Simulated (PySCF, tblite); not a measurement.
# C5H8AsNO: geometry, infrared bands and NMR shifts

What infrared bands and NMR shifts should C5H8AsNO (`CC(=O)C[AsH]CC#N`) show?

The runs use tblite 0.8.0 and PySCF 2.14.0, with density-fitted response routines of our own; the level of theory stands in each step. All values are computed, except where a source is named. Atoms are numbered from 0 throughout.

## Step 1: The molecule as given

16 atoms, charge 0, multiplicity 1; geometry from: force field or distance geometry start.

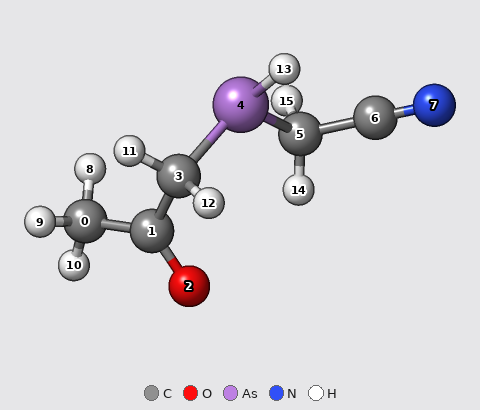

The starting geometry (carbon grey, oxygen red, arsenic purple, nitrogen blue, hydrogen white), atoms numbered; sticks join atoms by distance.

## Step 2: Optimising the geometry with GFN2-xTB

What the job is given:

```
{"job": {"kind": "relax", "xc": "GFN2-xTB", "basis": "xTB"}, "charge": 0, "multiplicity": 1}
C     -2.443800    -0.157700    -0.691000
C     -1.456000    -0.274200     0.395900
O     -1.187200    -1.387100     0.907500
C     -0.723100     0.910500     0.933500
As     0.933100     1.320400     0.051200
C      1.924600    -0.171200    -0.685700
C      3.282300    -0.115000    -0.085900
N      4.345100    -0.070400     0.399600
H     -1.932700     0.369900    -1.520600
H     -3.310300     0.430100    -0.288100
H     -2.870400    -1.117600    -0.993200
H     -1.438800     1.759400     0.838400
H     -0.494500     0.764400     2.046400
H      1.803100     2.202500     0.965100
H      1.534500    -1.161700    -0.500500
H      2.026600    -0.025900    -1.784200
```

The run is started by

```console
OMP_NUM_THREADS=1 python probes_run.py task.json out
```

One launch serves the whole session: the jobs run in the order shown.

The program printed:

```text
step      E/eV     max force
  0    -653.81835    4.342
  1    -654.19306    7.123
  2    -654.45630    6.060
  3    -654.64882    3.724
  4    -654.80341    1.193
  5    -654.87318    0.931
  6    -654.91737    0.856
  7    -654.96934    0.563
  8    -655.00968    0.558
  9    -655.05470    0.635
 10    -655.07921    0.446
 11    -655.09801    0.292
 12    -655.10819    0.256
 13    -655.11655    0.282
 14    -655.12345    0.243
 15    -655.13072    0.223
 16    -655.13965    0.271
 17    -655.15040    0.282
 18    -655.16273    0.297
 19    -655.17651    0.364
 20    -655.18991    0.283
 21    -655.20154    0.237
 22    -655.21203    0.298
 23    -655.22187    0.367
 24    -655.23201    0.342
 25    -655.24252    0.221
 26    -655.25167    0.225
 27    -655.25851    0.267
 28    -655.26319    0.215
 29    -655.26586    0.117
 30    -655.26775    0.112
 31    -655.26961    0.144
 32    -655.27161    0.162
 33    -655.27391    0.132
 34    -655.27628    0.121
 35    -655.27836    0.136
 36    -655.28001    0.146
 37    -655.28121    0.100
 38    -655.28203    0.063
 39    -655.28275    0.067
 40    -655.28355    0.092
 41    -655.28445    0.092
 42    -655.28530    0.094
 43    -655.28599    0.100
 44    -655.28667    0.104
 45    -655.28772    0.117
 46    -655.28925    0.116
 47    -655.29071    0.087
 48    -655.29180    0.097
 49    -655.29271    0.084
 50    -655.29375    0.090
 51    -655.29506    0.096
 52    -655.29641    0.085
 53    -655.29747    0.065
 54    -655.29832    0.069
 55    -655.29927    0.080
 56    -655.30053    0.097
 57    -655.30186    0.089
 58    -655.30290    0.074
 59    -655.30362    0.061
 60    -655.30431    0.057
 61    -655.30515    0.074
 62    -655.30601    0.073
 63    -655.30677    0.075
 64    -655.30745    0.066
 65    -655.30817    0.068
 66    -655.30896    0.069
 67    -655.30971    0.060
 68    -655.31031    0.080
 69    -655.31089    0.066
 70    -655.31152    0.066
 71    -655.31217    0.067
 72    -655.31271    0.075
 73    -655.31326    0.077
 74    -655.31370    0.066
 75    -655.31412    0.056
 76    -655.31455    0.055
 77    -655.31506    0.060
 78    -655.31556    0.076
 79    -655.31591    0.063
 80    -655.31622    0.051
 81    -655.31655    0.038
 82    -655.31693    0.058
 83    -655.31737    0.083
 84    -655.31789    0.087
 85    -655.31853    0.072
 86    -655.31926    0.074
 87    -655.31991    0.075
 88    -655.32041    0.057
 89    -655.32078    0.053
 90    -655.32109    0.044
 91    -655.32136    0.044
 92    -655.32163    0.043
 93    -655.32192    0.037
 94    -655.32229    0.059
 95    -655.32269    0.068
 96    -655.32310    0.083
 97    -655.32347    0.057
 98    -655.32392    0.050
 99    -655.32446    0.062
100    -655.32503    0.103
101    -655.32546    0.078
102    -655.32569    0.039
103    -655.32583    0.031
104    -655.32597    0.035
105    -655.32612    0.029
106    -655.32627    0.040
107    -655.32644    0.030
108    -655.32661    0.028
109    -655.32676    0.026
110    -655.32689    0.027
111    -655.32704    0.029
112    -655.32729    0.041
113    -655.32766    0.056
114    -655.32815    0.068
115    -655.32884    0.079
116    -655.32996    0.105
117    -655.33180    0.251
118    -655.33459    0.194
119    -655.33702    0.671
120    -655.33969    0.286
121    -655.34491    0.167
122    -655.34778    0.406
123    -655.35112    0.208
124    -655.35525    0.352
125    -655.36041    0.192
126    -655.35398    1.129
127    -655.36630    0.204
128    -655.36882    0.276
129    -655.37143    0.487
130    -655.37362    0.382
131    -655.37646    0.357
132    -655.37758    0.262
133    -655.37933    0.284
134    -655.38135    0.251
135    -655.38313    0.194
136    -655.38494    0.093
137    -655.38576    0.051
138    -655.38596    0.244
139    -655.38599    0.391
140    -655.38690    0.066
141    -655.38713    0.038
142    -655.38726    0.028
143    -655.38742    0.046
144    -655.38751    0.037
145    -655.38760    0.036
146    -655.38770    0.055
147    -655.38782    0.047
148    -655.38797    0.047
149    -655.38810    0.020
150    -655.38820    0.024
151    -655.38828    0.035
152    -655.38837    0.042
153    -655.38848    0.046
154    -655.38860    0.047
155    -655.38874    0.045
156    -655.38894    0.041
157    -655.38929    0.042
158    -655.38985    0.052
159    -655.39056    0.061
160    -655.39125    0.059
161    -655.39175    0.055
162    -655.39195    0.094
163    -655.39216    0.028
164    -655.39230    0.023
165    -655.39239    0.055
166    -655.39244    0.028
167    -655.39248    0.014
168    -655.39254    0.014
169    -655.39259    0.017
170    -655.39265    0.016
171    -655.39271    0.012
172    -655.39275    0.013
173    -655.39277    0.014
174    -655.39278    0.009
```

Relaxation path: (not every step is listed)

| step | energy from step 0 (eV) | largest force (eV/Å) |
| --- | --- | --- |
| 0 | 0.0000 | 4.3423 |
| 1 | -0.3747 | 7.1235 |
| 2 | -0.6380 | 6.0602 |
| 3 | -0.8305 | 3.7236 |
| 4 | -0.9851 | 1.1928 |
| 5 | -1.0548 | 0.9308 |
| 6 | -1.0990 | 0.8560 |
| 7 | -1.1510 | 0.5634 |
| 8 | -1.1913 | 0.5579 |
| 24 | -1.4137 | 0.3423 |
| 40 | -1.4652 | 0.0922 |
| 56 | -1.4822 | 0.0966 |
| 72 | -1.4944 | 0.0745 |
| 88 | -1.5021 | 0.0566 |
| 104 | -1.5076 | 0.0354 |
| 120 | -1.5213 | 0.2860 |
| 136 | -1.5666 | 0.0927 |
| 152 | -1.5700 | 0.0420 |
| 168 | -1.5742 | 0.0145 |
| 169 | -1.5742 | 0.0167 |
| 170 | -1.5743 | 0.0163 |
| 171 | -1.5744 | 0.0124 |
| 172 | -1.5744 | 0.0125 |
| 173 | -1.5744 | 0.0140 |
| 174 | -1.5744 | 0.0085 |

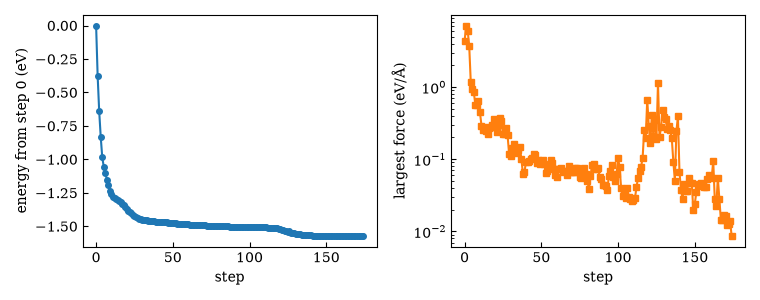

Energy and force, step by step.

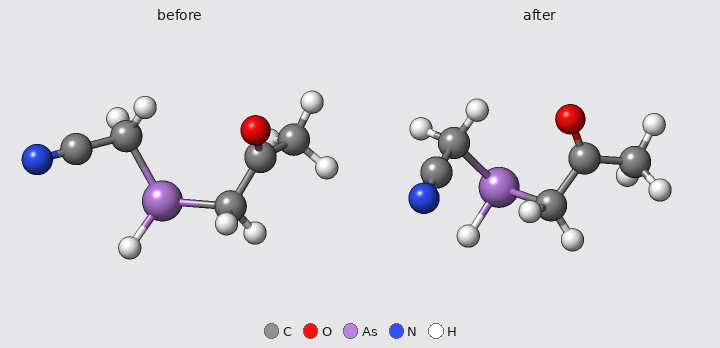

The geometry before (left) and after (right).

Distances of close pairs at the start and the end, largest changes first:

| bond | before (Å) | after (Å) | change (Å) |
| --- | --- | --- | --- |
| C3–As4 | 1.921 | 2.007 | +0.086 |
| As4–C5 | 1.937 | 2.000 | +0.063 |
| C5–C6 | 1.485 | 1.426 | -0.060 |
| C3–H12 | 1.145 | 1.090 | -0.055 |
| C1–O2 | 1.254 | 1.210 | -0.044 |
| C0–H9 | 1.122 | 1.089 | -0.033 |
| C0–C1 | 1.473 | 1.506 | +0.033 |
| As4–H13 | 1.540 | 1.509 | -0.031 |

The next job starts from the end point, and lists it.

## Step 3: Harmonic vibrations with GFN2-xTB

What the job is given:

```
{"job": {"kind": "ir", "xc": "GFN2-xTB", "basis": "xTB"}, "charge": 0, "multiplicity": 1}
C     -2.611700     0.010098    -0.305239
C     -1.222517    -0.347687     0.152977
O     -0.770109    -1.466260     0.057932
C     -0.395135     0.794194     0.637314
As     0.763231     1.239347    -0.939651
C      2.089382    -0.234497    -0.676303
C      2.664498    -0.122351     0.623539
N      3.081981     0.024202     1.679546
H     -2.553239     0.843137    -1.007692
H     -3.205665     0.326180     0.550518
H     -3.088502    -0.843670    -0.779895
H     -0.997488     1.659731     0.912479
H      0.256476     0.497841     1.459875
H      1.560851     2.259667    -0.165638
H      1.552785    -1.183054    -0.768784
H      2.867552    -0.180449    -1.442388
```

The program printed:

```text
mode    cm-1     km/mol
  1      35.9      2.59
  2      43.1      3.77
  3      93.9     11.76
  4     126.7      8.63
  5     134.9      4.02
  6     141.4      0.28
  7     190.4      2.52
  8     367.5      2.19
  9     388.5      3.58
 10     428.2      3.65
 11     480.9     25.43
 12     516.8     12.61
 13     574.1     31.29
 14     614.4     28.12
 15     678.2      2.35
 16     714.7     58.84
 17     794.5     34.50
 18     820.4     21.99
 19     880.6      8.78
 20     966.1     21.71
 21     981.9     23.89
 22    1002.2     15.33
 23    1062.8      0.04
 24    1085.0      2.36
 25    1106.3     32.48
 26    1148.0     72.34
 27    1204.4    243.81
 28    1362.6     41.88
 29    1373.7      8.85
 30    1414.3      9.48
 31    1444.9      7.55
 32    1456.5     10.64
 33    1736.9    281.79
 34    1901.8    642.40
 35    2388.9    263.75
 36    2936.3     10.86
 37    2941.1      7.92
 38    2969.7      5.64
 39    2976.9     15.73
 40    2986.0     19.13
 41    3022.0      5.93
 42    3053.1     10.37
```

The strongest bands and the atoms that carry them (share of the mass-weighted mode):

| cm⁻¹ | km/mol | atoms |
| --- | --- | --- |
| 715 | 58.8 | H13 77 % |
| 794 | 34.5 | H13 38 %, H11 13 %, H12 12 %, C5 10 % |
| 1148 | 72.3 | H14 34 %, C5 32 %, H15 28 % |
| 1204 | 243.8 | C1 60 % |
| 1363 | 41.9 | H8 30 %, H9 30 %, C0 20 %, H10 19 % |
| 1737 | 281.8 | C1 62 %, O2 36 % |
| 1902 | 642.4 | H13 99 % |
| 2389 | 263.8 | C6 60 %, N7 39 % |

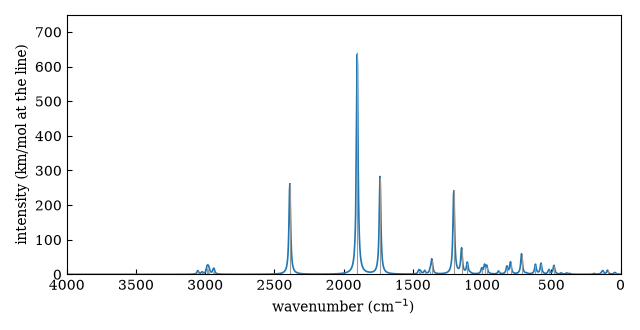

The infrared spectrum from these modes, unscaled. Lines are broadened to a width of 14 cm⁻¹ (Lorentzian).

## Step 4: Nuclear shieldings: PBE0/pcSseg-1

Settings changed since step 3:

```diff
@@ -1,2 +1,2 @@
-{"job": {"kind": "ir", "xc": "GFN2-xTB", "basis": "xTB"}, "charge": 0, "multiplicity": 1}
+{"job": {"kind": "nmr", "xc": "PBE0", "basis": "pcSseg-1"}, "charge": 0, "multiplicity": 1}
 C     -2.611700     0.010098    -0.305239
```

Method: GIAO PBE0/pcSseg-1 NMR shielding, non-relativistic, gas phase.

The program printed:

```text
coarse grid: 63312 points
cycle   1  E = -2560.0786852871  dE =  2.185e-01  |g| = 1.106e+00  |ddm| = 3.757e+00
cycle   2  E = -2559.5665403046  dE =  5.121e-01  |g| = 1.884e+00  |ddm| = 2.683e+00
cycle   3  E = -2560.2310561465  dE = -6.645e-01  |g| = 3.542e-01  |ddm| = 2.204e+00
cycle   4  E = -2560.2531589736  dE = -2.210e-02  |g| = 9.855e-02  |ddm| = 2.806e-01
cycle   5  E = -2560.2546142533  dE = -1.455e-03  |g| = 4.079e-02  |ddm| = 1.068e-01
cycle   6  E = -2560.2549351392  dE = -3.209e-04  |g| = 1.441e-02  |ddm| = 3.769e-02
cycle   7  E = -2560.2549773210  dE = -4.218e-05  |g| = 3.721e-03  |ddm| = 1.416e-02
cycle   8  E = -2560.2549805692  dE = -3.248e-06  |g| = 8.760e-04  |ddm| = 3.638e-03
final grid: 134296 points
cycle   9  E = -2560.2550132360  dE =  2.795e-08  |g| = 1.372e-03  |ddm| = 3.556e-03
cycle  10  E = -2560.2550123339  dE =  9.021e-07  |g| = 2.561e-03  |ddm| = 2.922e-03
cycle  11  E = -2560.2550136081  dE = -1.274e-06  |g| = 3.357e-04  |ddm| = 1.940e-03
cycle  12  E = -2560.2550136329  dE = -2.489e-08  |g| = 5.360e-05  |ddm| = 2.658e-04
cycle  13  E = -2560.2550136335  dE = -5.093e-10  |g| = 2.206e-05  |ddm| = 5.011e-05
converged SCF energy = -2560.2550136335

GIAO shielding tensors (ppm)
atom      isotropic    diamagn.    paramagn.     s11        s22        s33       span
  0 C      153.691     252.853     -99.162    131.233    138.510    191.331     60.099
  1 C      -27.051     249.772    -276.822   -106.552    -77.182    102.582    209.134
  2 O     -330.959     404.443    -735.402   -914.353   -406.774    328.252   1242.605
  3 C      150.012     256.336    -106.324    136.099    144.654    169.283     33.184
  4 As    1404.532    2875.425   -1470.892   1256.121   1358.789   1598.688    342.567
  5 C      179.379     250.450     -71.071    166.590    181.761    189.784     23.194
  6 C       61.964     261.642    -199.678    -62.983    -44.316    293.192    356.175
  7 N      -31.426     340.276    -371.702   -205.793   -170.077    281.591    487.384
  8 H       28.988      30.421      -1.432     25.439     30.056     31.470      6.031
  9 H       29.313      28.832       0.481     25.967     28.366     33.605      7.638
 10 H       29.711      28.950       0.761     26.230     27.500     35.402      9.173
 11 H       28.956      33.509      -4.553     24.926     27.751     34.193      9.267
 12 H       28.241      34.517      -6.276     23.702     27.913     33.108      9.407
 13 H       27.266      30.827      -3.560     21.361     23.084     37.354     15.994
 14 H       28.969      30.546      -1.577     24.063     27.017     35.826     11.763
 15 H       29.689      27.105       2.584     23.822     27.321     37.925     14.103
```

Run time: 69 s. Hardware: 1 thread of Arm Neoverse N1, shared host; peak memory 0.83 GiB.

The references, computed at this level on geometries of the same kind, shield at (ppm): 1H TMS 31.72, 13C TMS 186.9, 15N NH3 267.7, 17O H2O 336.1, 75As AsH3 1989. Their shielding less the atom's gives the shift. The references are single molecules in the gas phase, so shifts against H2O, NH3, PH3, H3PO4 or CFCl3 are not on the usual liquid scales and can be off by tens of ppm. Shifts against hydride references such as AlH4− lie on their own scale. Atoms listed in one row are averaged.

| atoms | environment | σ (ppm) | δ (ppm) |
| --- | --- | --- | --- |
| C1 | ketone carbonyl carbon | -27.1 | 214.0 |
| C6 | nitrile carbon | 62.0 | 125.0 |
| C3 | sp3 CH2 bonded to As, α to a carbonyl | 150.0 | 36.9 |
| C0 | methyl carbon α to a carbonyl | 153.7 | 33.2 |
| C5 | sp3 CH2 bonded to As, α to a nitrile | 179.4 | 7.5 |
| H13 | hydrogen on an arsenic bonded to 2 C | 27.27 | 4.45 |
| H11, H12 | hydrogen on an sp3 CH2 bonded to As, α to a carbonyl | 28.60 | 3.12 |
| H14, H15 | hydrogen on an sp3 CH2 bonded to As, α to a nitrile | 29.33 | 2.39 |
| H8, H9, H10 | hydrogen on a methyl carbon α to a carbonyl | 29.34 | 2.38 |
| O2 | ketone oxygen | -331.0 | 667.0 |
| As4 | arsenic bonded to 2 C, H | 1405 | 584 |
| N7 | nitrile nitrogen | -31.4 | 299.2 |

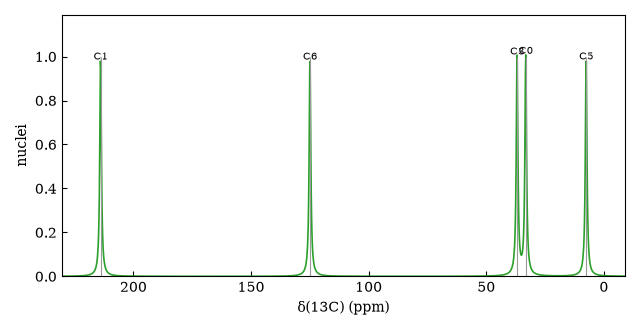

13C lines at the computed shifts, without couplings. Lines are broadened to a width of 0.83 ppm (Lorentzian).

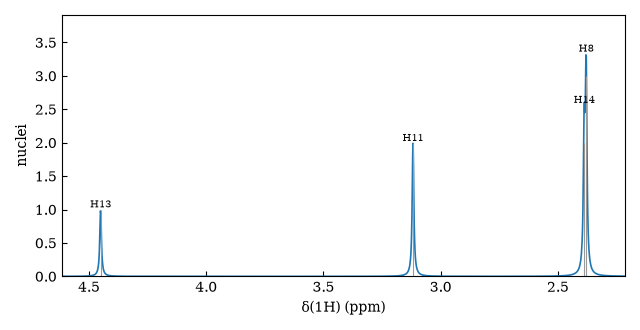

1H lines at the computed shifts, without couplings. Lines are broadened to a width of 0.01 ppm (Lorentzian).

The run also stored atomic charges by several schemes (e):

| atoms | Mulliken | IAO | Hirshfeld | ESP fit |
| --- | --- | --- | --- | --- |
| C0 | -0.25 | -0.48 | -0.12 | -0.51 |
| C1 | 0.16 | 0.39 | 0.16 | 0.62 |
| O2 | -0.37 | -0.43 | -0.23 | -0.47 |
| C3 | -0.37 | -0.48 | -0.13 | -0.34 |
| As4 | 0.10 | 0.41 | 0.22 | -0.12 |
| C5 | -0.33 | -0.48 | -0.10 | -0.13 |
| C6 | 0.06 | 0.14 | 0.08 | 0.29 |
| N7 | -0.26 | -0.27 | -0.23 | -0.46 |

ESP fit charges:

C0 -0.51; C1 0.62; O2 -0.47; C3 -0.34; As4 -0.12; C5 -0.13; C6 0.29; N7 -0.46; H8 0.15; H9 0.14; H10 0.15; H11 0.16; H12 0.14; H13 0.12; H14 0.14; H15 0.14

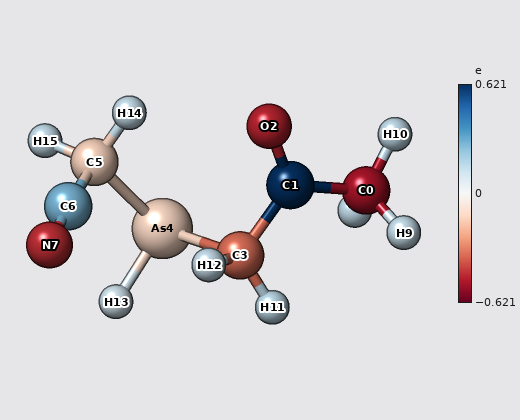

ESP fit charges, as colours on the atoms.

Mayer bond orders: C0–C1 1.00, C1–O2 1.98, C1–C3 0.95, C3–As4 0.98, As4–C5 0.96, C5–C6 1.01, C6–N7 3.01.

## Step 5: Summary of results

```
                                                              quantity                              value
                             strongest single infrared mode (GFN2-xTB)              1902 cm⁻¹, 642 km/mol
                                          zero-point energy (GFN2-xTB)                      72.3 kcal/mol
                                13C shifts against TMS (PBE0/pcSseg-1)  214.0, 125.0, 36.9, 33.2, 7.5 ppm
1H shifts against TMS (PBE0/pcSseg-1, means over atoms taken as alike)         4.45, 3.12, 2.39, 2.38 ppm
                                17O shifts against H2O (PBE0/pcSseg-1)                          667.0 ppm
                              75As shifts against AsH3 (PBE0/pcSseg-1)                            584 ppm
                                15N shifts against NH3 (PBE0/pcSseg-1)                          299.2 ppm
```

The optimisation took 174 steps and gained 1.574 eV; among the close pairs (by a distance rule), C3–As4 changed most, from 1.921 to 2.007 Å. No mode is imaginary among the 42: a minimum at this level. The strongest single mode, at 1902 cm⁻¹, moves mainly H13. GFN2-xTB is a fitted tight-binding method: band positions and strengths are rough. Its intensities can rank the bands wrongly. C1 (ketone carbonyl carbon) lies farthest downfield among carbon, at 214.0 ppm; low-lying n→π* states of the double bond to the heteroatom give a large paramagnetic term (-277 ppm). At PBE0/pcSseg-1: The widest tensor belongs to O2: span 1243 ppm, with a paramagnetic part of -735 ppm. Spin-orbit coupling is left out, which matters for shieldings and couplings at and beside the heavy atoms.
